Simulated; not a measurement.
## NbTe2 monolayer (2H): phonon inputs changed

Aim: a phonon run on NbTe2 monolayer (2H) at the usual settings, then tests of other inputs against it.

Main program and level: unnamed code; DFT PBE, scalar-relativistic, plane waves, PAW.

### Step 1. Set-up

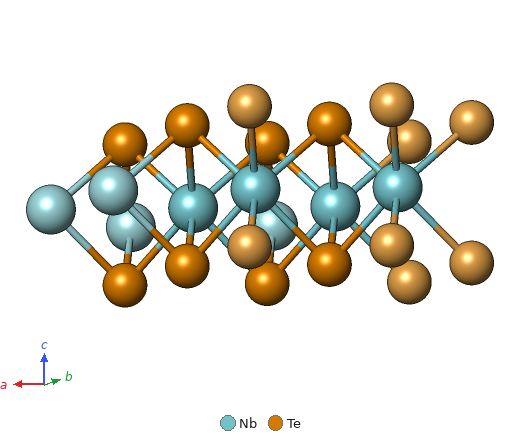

Start, viewed from a free direction; niobium teal, tellurium orange. 2×2×1 cells are drawn. Some periodic images of atoms are drawn too.

The cell holds 3 atoms: 1 Nb and 2 Te. Its edges and angles: a = 3.694 Å, b = 3.694 Å, c = 31.000 Å, α = 90.0°, β = 90.0°, γ = 120.0°. Vacuum lies along c.

Coordinates:

```cif
data_structure
_symmetry_space_group_name_H-M 'P 1'
_symmetry_Int_Tables_number 1
_cell_length_a 3.6942
_cell_length_b 3.6942
_cell_length_c 31.0000
_cell_angle_alpha 90.000
_cell_angle_beta 90.000
_cell_angle_gamma 120.000
_cell_volume 366.38
loop_
_atom_site_label
_atom_site_type_symbol
_atom_site_fract_x
_atom_site_fract_y
_atom_site_fract_z
_atom_site_occupancy
Nb1 Nb 0.33333 0.66667 0.32258 1
Te2 Te 0.66667 0.33333 0.38197 1
Te3 Te 0.66667 0.33333 0.26319 1
```

### Step 2. Linear response at the zone centre

The cell comes from relaxations at this level that are not shown. The zone centre comes first: it holds the modes that light can see, as far as symmetry allows. No field response is asked, since the mesh shows no gap.

Input file input.yaml:

```yaml
crystal:
  lattice:
    - [3.6941741295, 0.0, 0.0]
    - [-1.8470870647, 3.1992486421, 0.0]
    - [0.0, 0.0, 31.0]
  atoms:
    - { symbol: Nb, position: [0.3333333333, 0.6666666667, 0.3225806452] }
    - { symbol: Te, position: [0.6666666667, 0.3333333333, 0.3819730431] }
    - { symbol: Te, position: [0.6666666667, 0.3333333333, 0.2631882473] }
  periodic: [true, true, false]
kpoints:
  mp_grid: { grid: [18, 18, 1] }
hamiltonian:
  xc: pbe
scf:
  occupations: { method: methfessel_paxton, width: 0.15 }
output:
  eigenvalues: true
phonons:
  method: dfpt
```

Launch:

```
> dft run input.yaml --threads 8 --pin off --max-ram 14336MiB --backend cpu --events-out ev --progress --plain --runs-dir out
```

Numbers of over 12 decimals in the logs are rounded to 6 here.

Log:

```text
Warning: crystal.symmetry: narrowed to the stabiliser of the run's FFT grids — unitary ops 12 → 6. A phonons.method: dfpt run fills in the rows of the dynamical matrix that it does not solve by its symmetry operations, which is exact only for operations that map its FFT grids onto themselves: filled in by any other, the frequencies could depend on the order in which like atoms are typed, or, by more than the grids' own error, on where the crystal sits among the grids' points. Excluded: 6 operations. The run can therefore solve more perturbations, solve them on more k-points, or both, and cost more. [rest of the remark cut]
Engine: dft, aarch64-unknown-linux-gnu
Pseudopotentials: kind: paw
Pseudopotential: Nb, paw, valence charge 13, recommended cutoff 420 eV (normal), Nb.paw
Pseudopotential: Te, paw, valence charge 16, recommended cutoff 420 eV (normal), Te.paw
Functional definition: PBE
  parameter kappa = 0.804
  parameter beta = 0.066725
  exchange = pbe_x(kappa = kappa, mu = beta*pi^2/3)
  correlation = pbe_c(beta = beta)
Crystal: 3 atoms, lattice volume = 366.376 Å³
Basis set: ecut = 420 eV, 7195 PW (Γ), exchange–correlation on 50×50×432 points (8 copies of the dense FFT grid, shifted against one another)
Bands: 27, of which v1, the nominal top of the filled ones, is band 23 counted from 1 (22 counted from 0)
Symmetry: 12 space group operations
k-points: 91 of 324 (irreducible under 2 space group operations, time reversal used)
Non-local potential: Nb, projectors of the file, l = 0: 3, l = 1: 2, l = 2: 2, l = 3: 1
Non-local potential: Te, projectors of the file, l = 0: 2, l = 1: 2, l = 2: 2, l = 3: 2
PAW form: soft (Blöchl's): semilocal exchange-correlation on the pseudo side does not see the compensation charge
PAW one-centre angular grid: Nb, 590 points (default); XC on 64 Gauss nodes
PAW one-centre angular grid: Te, 590 points (default); XC on 64 Gauss nodes
Initial density: superposition of atomic densities (neutral atoms: chi_scale 0, normalization atom), corrected by the library's trained network
Initial wavefunctions: pseudopotential atomic-orbital guess
Functional: x = pbe(κ = 0.804, μ = 0.219515), c = pbe(β = 0.066725)
SCF iter   1: F=—  HF=-18513.478120 eV  |F-HF|=—  |Δ(HF+E_count)|=         —  Δρ=2.61e-3  dr2=9.54e-2  ethr=1.77e-3  ⟨swp⟩=13.0  Hψ=16857  notcnv=0
preconditioner: auto → LDOS  [metal: Δε(μ)=0.034 eV  Ē_g=6.634 eV  σ=0.150 eV  W_gap=0.19  n_scr=18 (ndim 8)  ℏωp=8.0 eV  f_vac=0.751  D(μ)=3.91/eV (n_scr^D=12)  β→1.0]
SCF iter   2: F=—  HF=-18513.475947 eV  |F-HF|=—  |Δ(HF+E_count)|=   2.17e-3  S|Δr|=    0.00e0  Δρ=1.36e-3  dr2=6.08e-3  ethr=2.12e-4  ⟨swp⟩=3.3  Hψ=4868  notcnv=0
SCF iter   3: F=—  HF=-18513.475856 eV  |F-HF|=—  |Δ(HF+E_count)|=   9.14e-5  S|Δr|=    0.00e0  Δρ=5.62e-4  dr2=2.96e-3  ethr=1.35e-5  ⟨swp⟩=3.1  Hψ=4968  notcnv=0
SCF iter   4: F=—  HF=-18513.475519 eV  |F-HF|=—  |Δ(HF+E_count)|=   3.37e-4  S|Δr|=    0.00e0  Δρ=2.00e-4  dr2=2.96e-4  ethr=6.59e-6  ⟨swp⟩=3.1  Hψ=5004  notcnv=0
SCF iter   5: F=—  HF=-18513.475481 eV  |F-HF|=—  |Δ(HF+E_count)|=   3.74e-5  S|Δr|=    0.00e0  Δρ=4.51e-5  dr2=1.87e-5  ethr=6.59e-7  ⟨swp⟩=3.4  Hψ=5063  notcnv=0
SCF iter   6: F=—  HF=-18513.475489 eV  |F-HF|=—  |Δ(HF+E_count)|=   7.72e-6  S|Δr|=    0.00e0  Δρ=1.02e-5  dr2=2.75e-7  ethr=4.15e-8  ⟨swp⟩=3.3  Hψ=4064  notcnv=0
SCF iter   7: F=—  HF=-18513.475572 eV  |F-HF|=—  |Δ(HF+E_count)|=   8.32e-5  S|Δr|=    0.00e0  Δρ=1.72e-6  dr2=7.86e-9  ethr=6.10e-10  ⟨swp⟩=3.8  Hψ=5596  notcnv=0
SCF iter   8: F=—  HF=-18513.475572 eV  |F-HF|=—  |Δ(HF+E_count)|=   8.57e-8  S|Δr|=    0.00e0  Δρ=3.29e-7  dr2=4.31e-10  ethr=1.75e-11  ⟨swp⟩=3.6  Hψ=5739  notcnv=0
SCF iter   9: F=—  HF=-18513.475572 eV  |F-HF|=—  |Δ(HF+E_count)|=   2.36e-9  S|Δr|=    0.00e0  Δρ=7.53e-8  dr2=3.01e-11  ethr=1.00e-12  ⟨swp⟩=3.0  Hψ=5624  notcnv=0
SCF iter  10: F=-18513.475572 eV  HF=-18513.475572 eV  |F-HF|=9.09e-11  |Δ(HF+E_count)|=  2.95e-10  S|Δr|=    0.00e0  Δρ=1.88e-8  dr2=1.07e-12  ethr=1.00e-12  ⟨swp⟩=13.9  Hψ=17051  notcnv=0
SCF 1 converged in 10 iterations: F = -18513.475572 eV  dr2 = 1.07e-12
  greatest PAW one-centre occupation: 0.998 electrons in one spin orbital (limit 2), on the Nb atom at site 0 (counted from 0), in its partial waves of l = 0
DFPT response loops at Γ: preconditioner auto → none (partly filled bands, converged f_vac=0.748); β = 0.50; Broyden in place of MSR1
SCF converged after 10 iterations
Stability not checked: this state was not tested for a lower state beside it, because cold or Methfessel-Paxton smearing, or corrected tetrahedra, fill the levels in a way that the test cannot read (fill_not_monotonic; see scf.lower_state_search)
Free energy (F): -18513.475572 eV
Harris-Foulkes:  -18513.475572 eV  (|F-HF|=9.09e-11)
Internal energy: -18513.471672 eV  (E = F + TS)
E sigma→0 (E₀):  -18513.474597 eV
Entropy (-TS):   -0.003900 eV (-1.300 meV/atom)
Fermi energy:    -5.014292 eV
--- Per-component energies (eV) ---
  E_band       = -1316.238411
  E_kinetic    = 753.703707
  E_local      = -94170.219818  (includes V_loc(G=0)·N_el)
  E_nonlocal   = -500.172896
  E_hartree    = 46944.377692
  E_xc         = -423.309820
  E_vxc        = -420.161286  (∫ρ·V_xc dr)
  E_paw        = -12398.659367  (= ΣΔE_a)
  E_vpaw       = -868.143118  (= ΣTr[D̂ρ^β])
  E_aug_tail   = -0.000344  (compensation charges beyond the density's cutoff)
  E_ewald      = 41280.809175
  E_smearing   = -0.003900  (= −TS)
  E_closure    = 0.000000  (closes the sum)
  Σ components = -18513.475572   (vs F -18513.475572, Δ=0.00e0)
--- Band table (eV; the first three rows and the last of 91) ---
  k-point 0: bands = [... 19 lower, -6.3088, -5.4730, -5.4730, -4.7627, -2.0738, -2.0738, -1.8203, -1.8203]
  k-point 1: bands = [... 19 lower, -6.2791, -5.5360, -5.4706, -4.7717, -2.2076, -2.0324, -2.0181, -1.8904]
  k-point 2: bands = [... 19 lower, -6.1931, -5.7049, -5.5112, -4.8117, -2.4576, -2.4419, -2.0753, -1.8730]
  k-point 90: bands = [... 19 lower, -7.3868, -7.1965, -6.1325, -4.8737, -3.0388, -2.6796, -2.3687, -1.0723]
--- Phonons (Γ-DFPT): 6 representative perturbations + reference, on 91 of 324 k-points (Σ response iterations 32) ---
  ASR residual: 1.032e-4 → 0.000e0 eV/Å²; symmetrization residual: 4.893e-5 eV/Å²
  The last average, over the group as it would stand without the narrowing to the FFT grids, took up to 1.205e-5 eV/Å² of the zone centre's force constants
  ASR residual per site (eV/Å²): 1.03e-4 4.27e-5 1.81e-5
  Γ frequencies (cm⁻¹): 0.00 0.00 0.00 90.56 90.56 155.55 199.74 199.74 241.25
  non-analytic LO–TO correction: not included (Born effective charges unavailable; polar crystals: no LO–TO splitting at Γ)
```

It took 98 s on 8 threads of Arm Neoverse V2, shared host; peak memory 3.1 GiB; 12 min of CPU time.

This step gave:

| Property | Result |
| --- | --- |
| gap on the k-mesh | 0 eV |
| sum-rule residual before enforcement | 1.03e-4 eV/Å² |
| point group | -6m2 |
| area per atom | 3.94 Å² |
| highest optical mode at the zone centre (no LO-TO term) | 241.2 cm⁻¹ |
| lowest optical zone-centre mode | 90.56 cm⁻¹ |

Patterns of degenerate modes are one choice out of their space. Modes at Γ, with each element's share of the kinetic energy:

```csv
mode,frequency (cm⁻¹),symmetry,Nb %,Te %
1,0.0,acoustic,27,73
2,0.0,acoustic,27,73
3,0.0,acoustic,27,73
4,90.6,E'',0,100
5,90.6,E'',0,100
6,155.6,A1',0,100
7,199.7,E',73,27
8,199.7,E',73,27
9,241.2,A2'',73,27
```

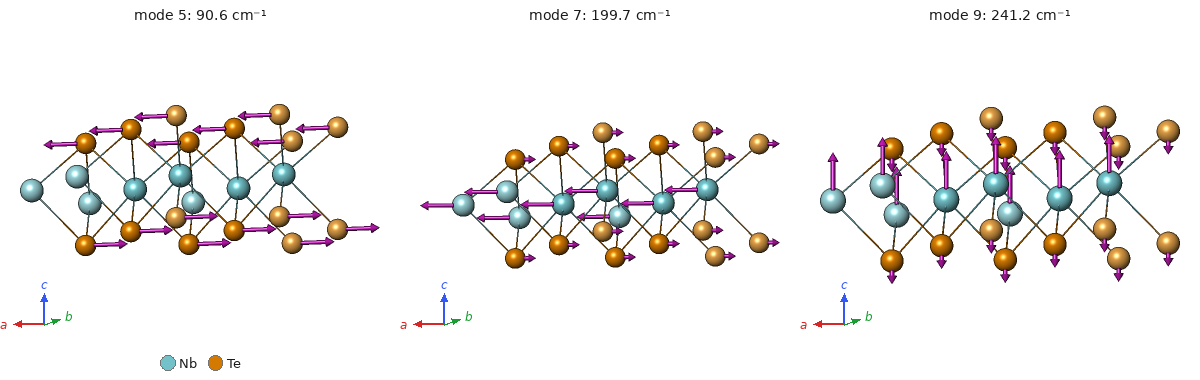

Displacement patterns of modes 5, 7 and 9 at Γ; arrows are exaggerated. 2×2×1 cells are drawn. Some periodic images of atoms are drawn too.

Before it was imposed, the acoustic sum rule was missed by 1.0e-4 eV/Å². Small misses are needed for a sound result but don't prove that mesh and cutoff are converged. The lowest optical mode is real, 90.6 cm⁻¹.

### Step 3. The dispersion

Stability and thermal properties need the whole zone. Linear response on a 4×4×1 q mesh gives force constants as far as a supercell of that size would.

input.yaml, as its differences from that of step 2:

```diff
@@ -11,3 +11,3 @@
 kpoints:
-  mp_grid: { grid: [18, 18, 1] }
+  mp_grid: { grid: [20, 20, 1] }
 hamiltonian:
@@ -20 +20,10 @@
   method: dfpt
+  qmesh: [4, 4, 1]
+  temperatures: { t_max: 1000, t_step: 50 }
+  qpath:
+    path:
+      - [0.0, 0.0, 0.0]
+      - [0.5, 0.0, 0.0]
+      - [0.33333333, 0.33333333, 0.0]
+      - [0.0, 0.0, 0.0]
+    npoints: 10
```

Log:

```text
[...]
Crystal: 3 atoms, lattice volume = 366.376 Å³
Basis set: ecut = 420 eV, 7195 PW (Γ), exchange–correlation on 50×50×432 points (8 copies of the dense FFT grid, shifted against one another)
Bands: 27, of which v1, the nominal top of the filled ones, is band 23 counted from 1 (22 counted from 0)
Symmetry: 12 space group operations
k-points: 44 of 400 (irreducible under 6 space group operations, time reversal used)
[...]
SCF iter   1: F=—  HF=-18513.477978 eV  |F-HF|=—  |Δ(HF+E_count)|=         —  Δρ=2.60e-3  dr2=9.45e-2  ethr=1.77e-3  ⟨swp⟩=13.1  Hψ=8154  notcnv=0
[...]
SCF iter  10: F=-18513.475605 eV  HF=-18513.475605 eV  |F-HF|=1.02e-10  |Δ(HF+E_count)|=  4.07e-10  S|Δr|=    0.00e0  Δρ=2.59e-8  dr2=3.35e-12  ethr=1.00e-12  ⟨swp⟩=14.5  Hψ=8549  notcnv=0
SCF 1 converged in 10 iterations: F = -18513.475605 eV  dr2 = 3.35e-12
[...]
phonons: the bands overlap, so this run is a metal and interpolates without the dipole-dipole term. If the crystal is really an insulator or semiconductor, its LO-TO splitting is missing
NSCF: frozen V_eff on 44 k-points
[...]
DFPT response loops at q = (0, 0, 0) (fractional): preconditioner auto → none (partly filled bands, converged f_vac=0.748); β = 0.50; Broyden in place of MSR1
[...]
SCF converged after 10 iterations
[...]
Free energy (F): -18513.475605 eV
[...]
Internal energy: -18513.471789 eV  (E = F + TS)
E sigma→0 (E₀):  -18513.474651 eV
Entropy (-TS):   -0.003816 eV (-1.272 meV/atom)
Fermi energy:    -5.014232 eV
[...]
--- Band table (eV; the first three rows and the last of 44) ---
  k-point 0: bands = [... 19 lower, -6.3088, -5.4730, -5.4730, -4.7627, -2.0738, -2.0738, -1.8203, -1.8203]
  k-point 1: bands = [... 19 lower, -6.2847, -5.5243, -5.4703, -4.7698, -2.1846, -2.0283, -1.9967, -1.8774]
  k-point 2: bands = [... 19 lower, -6.2144, -5.6646, -5.4957, -4.7998, -2.4110, -2.3583, -2.0317, -1.9069]
  k-point 43: bands = [... 19 lower, -7.6715, -7.4838, -6.3752, -4.5386, -3.3743, -2.4790, -2.0746, -0.8023]
--- Phonons (Γ-DFPT): 6 representative perturbations + reference (Σ response iterations 29) ---
  ASR residual: 8.136e-5 → 0.000e0 eV/Å²; symmetrization residual: 4.188e-5 eV/Å²
[...]
ASR residual per site (eV/Å²): 8.14e-5 3.70e-5 3.29e-5
  Γ frequencies (cm⁻¹): 0.00 0.00 0.00 90.56 90.56 155.58 199.82 199.82 241.26
--- Phonons (arbitrary-q DFPT): 4 irreducible q on the 4×4×1 mesh ---
  q = [0.0000, 0.0000, 0.0000] (star 1, of the zone-centre solve; hermiticity 5.75e-6, symmetrization 5.26e-11, taken by the last average 8.89e-7): -0.00 0.00 0.00 90.56 90.56 155.58 199.82 199.82 241.26
  q = [0.0000, 0.2500, 0.0000] (star 6, 9 solved perturbations on 210 of 400 k-point pairs; hermiticity 6.35e-6, symmetrization 1.75e-9, taken by the last average 1.03e-6): -79.33 35.98 38.39 103.64 116.58 124.43 145.65 172.32 221.09
[...]
q = [0.2500, 0.2500, 0.0000] (star 6, 6 solved perturbations in 1830 linear systems a pass and spin channel, the states on 400 of 400 k-point pairs; hermiticity 3.38e-6, symmetrization 1.64e-9, taken by the last average 1.40e-6): 40.10 71.25 75.26 121.09 130.10 130.10 141.28 187.77 201.11
  sum rule: each row above includes the acoustic sum rule's correction from the zone centre's row sums; it moved no ω² by more than (0.49 cm⁻¹)²
  mesh force constants: q→R imaginary residual 2.93e-18; ASR residual 8.136e-5 → 0.000e0 eV/Å²; symmetrization residual 7.105e-15 eV/Å²
  interpolated dispersion: 31 rows × 9 modes
  density of states and harmonic sums: on the 20×20×1 q-mesh, interpolated from the force constants of a 4×4×1 supercell (no non-analytic term)
  largest difference from the sums on the solved wave vectors: F 2.02e-2 eV, S 2.15e-5 and C_V 1.29e-6 eV/K
  zero-point energy: 0.063703 eV/cell   skipped modes (ω ≤ 0): 34, of them read as no rigid motion or as one in doubt: 31 (7.275e-1 modes/cell left out, lowest -85.27 cm⁻¹)   left out of the sums: 8.17e-2 of the cell's modes: C_V's classical limit lies that fraction below 3 k_B per atom; for a crystal, a wire or a layer, F and S can be off by more, and a phonons.interpolated_qmesh denser along its periods is the remedy for the sampling
```

Run time: 14 min. Hardware: 8 threads; peak memory 7.6 GiB.

This step gave:

| Item | Value |
| --- | --- |
| sum-rule residual before enforcement | 8.14e-5 eV/Å² |
| lowest frequency on the path | -85.27 cm⁻¹ |
| highest frequency on the path or at a solved wavevector | 241.3 cm⁻¹ |
| highest optical mode at the zone centre (no LO-TO term) | 241.3 cm⁻¹ |
| lowest mode on the q mesh (acoustic modes at Γ apart) | -79.33 cm⁻¹ |

Frequencies (cm⁻¹) solved at each irreducible wavevector; negative means imaginary. Frequencies by wavevector, by row:

```csv
q in reciprocal lattice units,star,mode 1,mode 2,mode 3,mode 4,mode 5,mode 6,mode 7,mode 8,mode 9
0 0 0,1,0,0,0,90.6,90.6,155.6,199.8,199.8,241.3
0 0.25 0,6,-79.3,36,38.4,103.6,116.6,124.4,145.7,172.3,221.1
0 -0.5 0,3,-34,71.9,76.5,109.9,130.5,138,142.5,182.1,200.8
0.25 0.25 0,6,40.1,71.2,75.3,121.1,130.1,130.1,141.3,187.8,201.1
```

Symmetry leaves 4 wavevectors to solve. The lowest mode among them, the acoustic zeros apart, lies at q = (0, 0.25, 0) and is imaginary, 79.3i cm⁻¹, so the energy falls along it. Between them the interpolated path dips to 85i cm⁻¹.

### Step 4. Test: fixed occupations

The change under test: fixed occupations. Fixed occupations suit insulators. Against the base run the input also has a 2×2×1 q mesh, a 18×18×1 k mesh and a cap on SCF iterations.

input.yaml, as its differences from that of step 3:

```diff
@@ -11,3 +11,3 @@
 kpoints:
-  mp_grid: { grid: [20, 20, 1] }
+  mp_grid: { grid: [18, 18, 1] }
 hamiltonian:
@@ -15,3 +15,4 @@
 scf:
-  occupations: { method: methfessel_paxton, width: 0.15 }
+  occupations: { method: fixed }
+  max_iter: 70
 output:
@@ -20,3 +21,3 @@
   method: dfpt
-  qmesh: [4, 4, 1]
+  qmesh: [2, 2, 1]
   temperatures: { t_max: 1000, t_step: 50 }
```

Log:

```text
Error: inconsistent input (scf.occupations.method, magnetization): a σ = 0 step fill (method: fixed, or a smearing width below the step floor) cannot realise an odd electron count (45) without a locked total moment — the per-k integer fill puts the same N_el/2 bands in each spin channel; set magnetization.spin_polarized: true with magnetization.spin_locking.lock_magnetization: hard and an odd magnetization.initial_magnetization (the unpaired electron then fills one channel), or use a smearing method with a finite width, such as fermi_dirac
```

It took 0.05 s on 8 threads; peak memory 0.076 GiB.

The input was rejected at the start.

The program's message: “Error: inconsistent input (scf.occupations.method, magnetization): a σ = 0 step fill (method: fixed, or a smearing width below the step floor) cannot realise an odd electron count (45) without a locke …”

The fault put into the input: fixed occupations on a metal.

(Part 1 of 2 ends here.)

[Logs are printed without paths, hosts, clocks, repeated set-up lines and the standing remarks that a program may print on its own settings, such as how far it seeks lower states.]

[Hosts, paths, dates, database ids (printed as entryN), source tags and the programs' standing remarks are cut or masked in the printed files.]
